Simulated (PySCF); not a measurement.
Run report: C3H7B2N, NMR shielding calculation

- system: C3H7B2N, SMILES CN1BC=CB1
- method: GIAO PBE0/pcSseg-1 NMR shielding, non-relativistic, gas phase (PySCF 2.14.0)

The geometry comes from this level: GFN2-xTB. Figures and captions count atoms from 1; the log counts them from 0 in places.

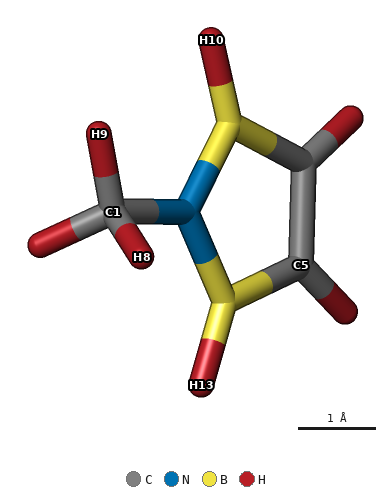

**Figure 1.** The structure (stick view, seen at a tilt; atoms are numbered from 1 in the order of the input). Bond lengths as drawn: B–C 1.57 to 1.58 Å, B–H 1.17 Å, B–N 1.42 to 1.43 Å, C–C 1.34 Å, C–H 1.08 to 1.09 Å and C–N 1.45 Å.

### Summary

- outcome: converged
- total energy: −222.704583 hartree
- HOMO: −7.03 eV
- LUMO: −2.32 eV
- dipole moment: 0.86 D
- isotropic shielding, C: 23.9 to 148.7 ppm
- isotropic shielding, N: 105.9 ppm
- isotropic shielding, B: 47.4 to 48.2 ppm
- isotropic shielding, H: 24.6 to 28.5 ppm
- hardware: 1 CPU thread, shared host
- wall time: 22 s
- peak memory: 0.65 GiB

### Input
```
{"job": {"kind": "nmr", "xc": "PBE0", "basis": "pcSseg-1"}, "charge": 0, "multiplicity": 1}
C     -1.933273     0.249766     0.028677
N     -0.495515     0.074276     0.005293
B      0.452764     1.073174    -0.340905
C      1.874871     0.401190    -0.224942
C      1.711084    -0.871120     0.161471
B      0.169658    -1.143630     0.330745
H     -2.413448    -0.402472    -0.705796
H     -2.335953     0.001763     1.013852
H     -2.191428     1.282483    -0.203862
H      0.165127     2.165333    -0.642786
H      2.843120     0.847728    -0.411668
H      2.533130    -1.558137     0.316798
H     -0.384526    -2.119867     0.655395
```

The first line tells a small driver script what to run in PySCF; the rest is the geometry in Å.

Command:
```bash
OMP_NUM_THREADS=1 python <driver script> task.json out
```

### The program's output
```
coarse grid: 10832 points
cycle   1  E = -222.6338683488  dE =  7.259e-01  |g| = 3.812e-01  |ddm| = 3.107e+00
cycle   2  E = -222.6273711750  dE =  6.497e-03  |g| = 4.335e-01  |ddm| = 6.965e-01
cycle   3  E = -222.6722159063  dE = -4.484e-02  |g| = 6.605e-02  |ddm| = 3.867e-01
cycle   4  E = -222.6729338682  dE = -7.180e-04  |g| = 2.935e-02  |ddm| = 5.661e-02
cycle   5  E = -222.6731252648  dE = -1.914e-04  |g| = 4.099e-03  |ddm| = 2.309e-02
cycle   6  E = -222.6731293556  dE = -4.091e-06  |g| = 1.305e-03  |ddm| = 4.737e-03
final grid: 104640 points
cycle   7  E = -222.7045695939  dE = -3.546e-05  |g| = 7.127e-03  |ddm| = 2.790e-02
cycle   8  E = -222.7045663572  dE =  3.237e-06  |g| = 8.199e-03  |ddm| = 1.317e-02
cycle   9  E = -222.7045827305  dE = -1.637e-05  |g| = 1.047e-03  |ddm| = 6.709e-03
cycle  10  E = -222.7045829589  dE = -2.284e-07  |g| = 2.179e-04  |ddm| = 7.774e-04
cycle  11  E = -222.7045829687  dE = -9.795e-09  |g| = 4.976e-05  |ddm| = 1.903e-04
cycle  12  E = -222.7045829692  dE = -4.950e-10  |g| = 2.594e-05  |ddm| = 6.007e-05
```

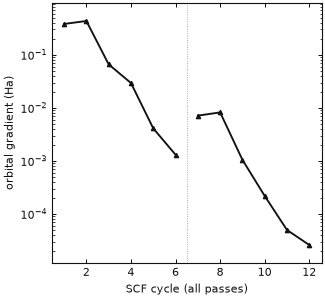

**Figure 2.** Convergence of the self-consistent field: orbital gradient against the SCF cycle. The dotted line marks the change from a coarse to the final integration grid. The first 6 cycles use a coarse grid, the final grid takes over at cycle 7, and the field converges after 12 cycles in all.

```
converged SCF energy = -222.7045829692

GIAO shielding tensors (ppm)
atom      isotropic    diamagn.    paramagn.     s11        s22        s33       span
  0 C      148.664     241.923     -93.259    128.677    131.931    185.385     56.708
  1 N      105.940     328.409    -222.469    -23.487    102.997    238.309    261.796
  2 B       48.240     194.210    -145.969     23.568     32.460     88.693     65.125
  3 C       23.873     259.589    -235.716   -109.382     21.927    159.075    268.457
  4 C       24.437     259.558    -235.121   -108.954     23.427    158.837    267.791
  5 B       47.426     194.239    -146.812     21.183     27.451     93.646     72.463
  6 H       28.481      27.974       0.507     24.511     26.912     34.021      9.510
  7 H       28.489      28.015       0.473     24.609     26.972     33.885      9.275
  8 H       28.532      28.315       0.217     24.960     27.772     32.864      7.904
  9 H       26.168      30.829      -4.661     23.546     27.103     27.855      4.309
 10 H       24.684      31.542      -6.859     20.399     26.257     27.394      6.995
 11 H       24.645      31.524      -6.879     20.355     26.170     27.409      7.054
 12 H       25.997      30.674      -4.676     23.235     26.894     27.863      4.628
```

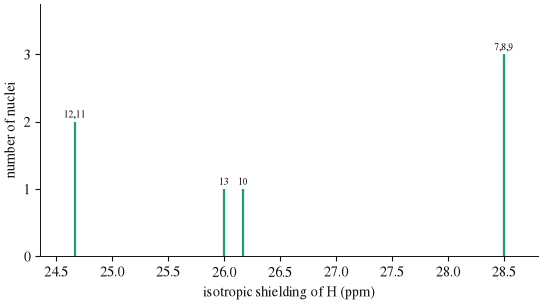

**Figure 3.** Isotropic shieldings of the hydrogen nuclei in this fixed geometry, labelled by atom number; shielding grows to the right, so chemical shift grows to the left. The least shielded is H12 (24.6 ppm), the most shielded H9 (28.5 ppm).

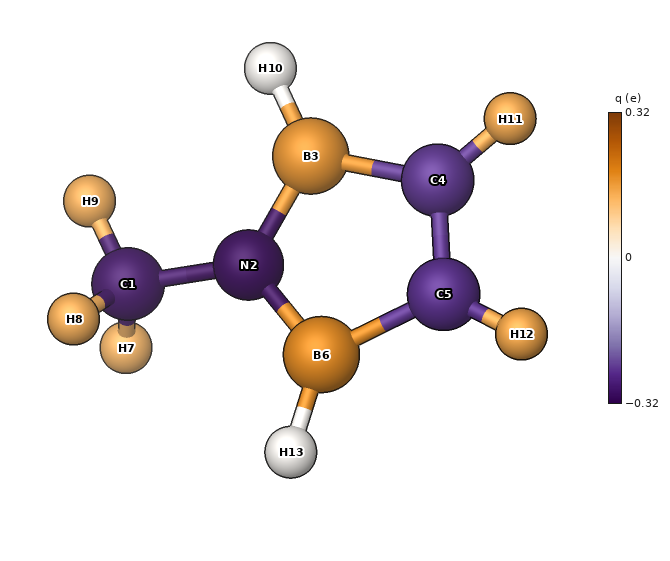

**Figure 4.** IAO charges, as the colour of each atom (ball-and-stick view, seen at a tilt; atoms are numbered from 1 in the order of the input). By element: C −0.30 to −0.24, N −0.31, B +0.18 to +0.19 and H +0.01 to +0.15 e.

Hardware: one thread of Arm Neoverse N1. The machine was shared with other jobs.
